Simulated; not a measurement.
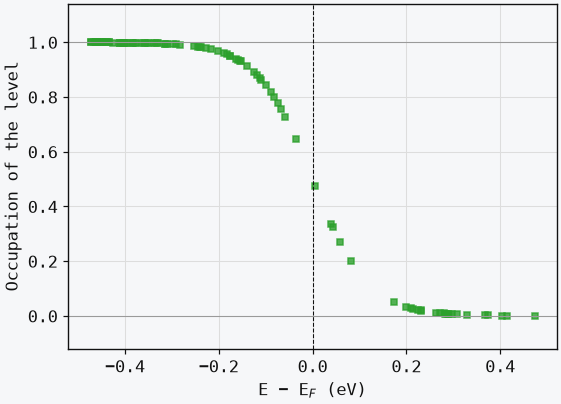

Occupations of the one-electron levels of the k mesh against their energy, from a run on HgPdF$_{5}$, space group P-1 (No. 2), 7 atoms in the cell, with the program.

Name the smearing function and its width.

Fermi-Dirac smearing with a width of 0.059 eV. The occupations stay between 0 and 1 and have long exponential tails; the slope at the Fermi level is 1/(4 × width).

Timing: the run behind this (7 atoms in its input) took 87 s on one thread (processor not recorded). The program was a development build.
